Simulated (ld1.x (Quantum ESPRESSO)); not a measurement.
Pseudopotential generation for Fr

System: francium (Fr, Z = 87), core [Xe] 4f14 5d10, reference valence 6s2 6p6 6d0 7s0.5 7p0 (an ion of charge +0.5), valence charge 9.
Method: ultrasoft potential, PBE, scalar-relativistic, made with ld1.x (Quantum ESPRESSO) 7.5.

**Input file**
```
 &input
   title='Fr', zed=87., rel=1, dft='PBE', iswitch=3,
   config='[Rn] 6d0 7s0.5 7p0',
   nld=3, rlderiv=4.85, eminld=-4.0, emaxld=5.0, deld=0.02
 /
 &inputp
   pseudotype=3, tm=.true., lloc=-1, rcloc=4.30,
   nlcc=.false.,
   which_augfun='PSQ', rmatch_augfun=2.35,
   file_pseudopw='Fr.UPF', file_wfcaegen='ae.wfc', file_wfcncgen='nc.wfc', file_beta='beta', file_chi='chi', file_wfcusgen='us.wfc'
 /
6
6S  1  0   2.00   0.00  2.30  2.60  0.0
7S  2  0   0.50   0.00  2.30  2.60  0.0
6P  2  1   6.00   0.00  2.90  3.10  0.0
7P  3  1   0.00   0.00  2.90  3.10  0.0
6D  3  2   0.00   0.00  4.15  4.45  0.0
6D  3  2   0.00   0.60  4.15  4.45  0.0
 &test
   configts(1)='6s2 6p6 6d0 7s0.5 7p0'
 /
```

Command:
```bash
ld1.x < Fr.in > Fr.out
```

**Output**
```
     Program LD1 v.7.5
     --------------------------- All-electron run ----------------------------

     Fr
     scalar relativistic calculation

     atomic number is 87.00
     dft =PBE   lsd =0 sic =0 latt =0  beta=0.20 tr2=1.0E-14
     Exchange-correlation= PBE
                           (   1   4   3   4   0   0   0)
     mesh =1287 r(mesh) = 100.39294 a.u. xmin = -7.00 dx = 0.01250
     1 Ry =  13.60569312 eV, c = 137.03599908

     n l     nl                  e(Ry)          e(Ha)          e(eV)
     1 0     1S 1( 2.00)     -7454.4388     -3727.2194   -101422.8072
     2 0     2S 1( 2.00)     -1363.8279      -681.9139    -18555.8236
     2 1     2P 1( 6.00)     -1152.3056      -576.1528    -15677.9160
     3 0     3S 1( 2.00)      -336.5534      -168.2767     -4579.0425
     3 1     3P 1( 6.00)      -276.9691      -138.4845     -3768.3563
     4 0     4S 1( 2.00)       -81.5661       -40.7831     -1109.7638
     4 1     4P 1( 6.00)       -62.0735       -31.0367      -844.5525
     3 2     3D 1(10.00)      -220.9547      -110.4773     -3006.2415
     5 0     5S 1( 2.00)       -16.4839        -8.2419      -224.2743
     5 1     5P 1( 6.00)       -10.7332        -5.3666      -146.0320
     4 2     4D 1(10.00)       -41.0021       -20.5010      -557.8614
     6 0     6S 1( 2.00)        -2.2738        -1.1369       -30.9361
     5 2     5D 1(10.00)        -4.4177        -2.2089       -60.1062
     4 3     4F 1(14.00)       -18.1295        -9.0648      -246.6649
     6 1     6P 1( 6.00)        -1.0775        -0.5388       -14.6605
     6 2     6D 1( 0.00)        -0.1465        -0.0732        -1.9928
     7 0     7S 1( 0.50)        -0.2944        -0.1472        -4.0060
     7 1     7P 1( 0.00)        -0.1475        -0.0737        -2.0062

     final scf error:  4.1E-15 reached in  24 iterations

     Etot =  -48517.095869 Ry,  -24258.547934 Ha, -660108.717607 eV

     Ekin =   55907.652193 Ry,   27953.826097 Ha,  760662.358970 eV
     Encl = -121903.764081 Ry,  -60951.882040 Ha,-1658585.204621 eV
     Eh   =   18334.664980 Ry,    9167.332490 Ha,  249455.825227 eV
     Exc  =    -855.648961 Ry,    -427.824480 Ha,  -11641.697183 eV

     normalization and overlap integrals

     s(1S/1S) =  1.000000  <r> =   0.0148  <r2> =    0.0003  r(max) =   0.0090
     s(2S/2S) =  1.000000  <r> =   0.0622  <r2> =    0.0046  r(max) =   0.0528
     s(2P/2P) =  1.000000  <r> =   0.0572  <r2> =    0.0040  r(max) =   0.0443
     s(3S/3S) =  1.000000  <r> =   0.1604  <r2> =    0.0295  r(max) =   0.1491
     s(3P/3P) =  1.000000  <r> =   0.1635  <r2> =    0.0310  r(max) =   0.1491
     s(4S/4S) =  1.000000  <r> =   0.3501  <r2> =    0.1382  r(max) =   0.3317
     s(4P/4P) =  1.000000  <r> =   0.3751  <r2> =    0.1597  r(max) =   0.3531
     s(3D/3D) =  1.000000  <r> =   0.1484  <r2> =    0.0258  r(max) =   0.1220
     s(5S/5S) =  1.000000  <r> =   0.7497  <r2> =    0.6283  r(max) =   0.7023
     s(5P/5P) =  1.000000  <r> =   0.8475  <r2> =    0.8069  r(max) =   0.7859
     s(4D/4D) =  1.000000  <r> =   0.3914  <r2> =    0.1764  r(max) =   0.3576
     s(6S/6S) =  1.000000  <r> =   1.7615  <r2> =    3.4793  r(max) =   1.5826
     s(5D/5D) =  1.000000  <r> =   1.0341  <r2> =    1.2212  r(max) =   0.9018
     s(4F/4F) =  1.000000  <r> =   0.3972  <r2> =    0.1863  r(max) =   0.3156
     s(6P/6P) =  1.000000  <r> =   2.2500  <r2> =    5.7414  r(max) =   1.9330
     s(6D/6D) =  1.000000  <r> =   5.0746  <r2> =   31.2468  r(max) =   3.6114
     s(7S/7S) =  1.000000  <r> =   5.0807  <r2> =   29.1838  r(max) =   4.3562
     s(7P/7P) =  1.000000  <r> =   7.2725  <r2> =   59.6473  r(max) =   6.2594

     ------------------------ End of All-electron run ------------------------

     --------------------- Generating US pseudopotential ---------------------

      Generating local potential from pseudized AE potential:
      Matching radius rcloc =   4.3000

      Local pseudo, rcloc= 4.302 Estimated cut-off energy=     3.41 Ry
      Wfc-us  6S rcutus= 2.609  Estimated cut-off energy=     7.95 Ry
      Wfc-us  7S rcutus= 2.609  Estimated cut-off energy=    15.61 Ry
      Wfc-us  6P rcutus= 3.108  Estimated cut-off energy=     8.63 Ry
      Wfc-us  7P rcutus= 3.108  Estimated cut-off energy=    14.96 Ry
      Wfc-us  6D rcutus= 4.411  Estimated cut-off energy=     5.78 Ry
      Wfc-us  6D rcutus= 4.411  Estimated cut-off energy=    10.47 Ry

     Q pseudized with Bessel functions
     Expected ecutrho=      66.0625 due to l1=  2   l2=  2

 %%%%%%%%%%%%%%%%%%%%%%%%%%%%%%%%%%%%%%%%%%%%%%%%%%%%%%%%%%%%%%%%%%%%%%%%%%%%%%
     Error in routine chargeps (1):
     negative rho
 %%%%%%%%%%%%%%%%%%%%%%%%%%%%%%%%%%%%%%%%%%%%%%%%%%%%%%%%%%%%%%%%%%%%%%%%%%%%%%

     stopping ...
```

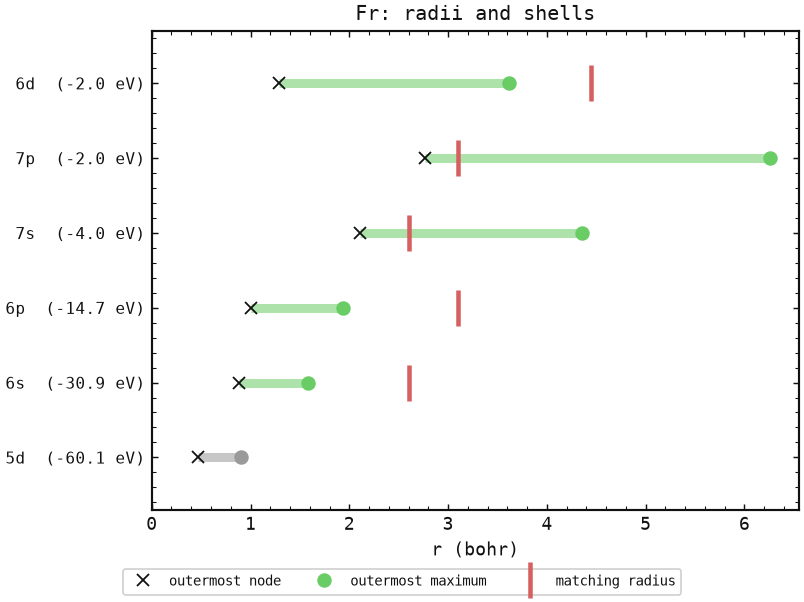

Outer shells of the all-electron reference atom: each bar runs from the outermost node (or the nucleus) to the outermost maximum of u(r); the tick is the radius chosen for the pseudo-wave. Shells without a tick have no pseudo-wave of their own. Levels, nodes and maxima are from ld1.x, scalar-relativistic.

- Radii against the shells: 6s: 2.60 bohr, outside the maximum; 6p: 3.10 bohr, outside the maximum; 7s: 2.60 bohr, between node and maximum; 7p: 3.10 bohr, between node and maximum; 6d: 4.45 bohr, outside the maximum.

**Outcome**

| quantity | value |
| --- | --- |
| outcome | ended with an error |
| hardware | 1 CPU thread, shared host |
| wall time | 0.75 s |

**What went wrong**

The generator stopped with the message “chargeps: negative rho”. In words: the spherical valence density built from the smooth waves and the augmentation charge turned negative at some radius.
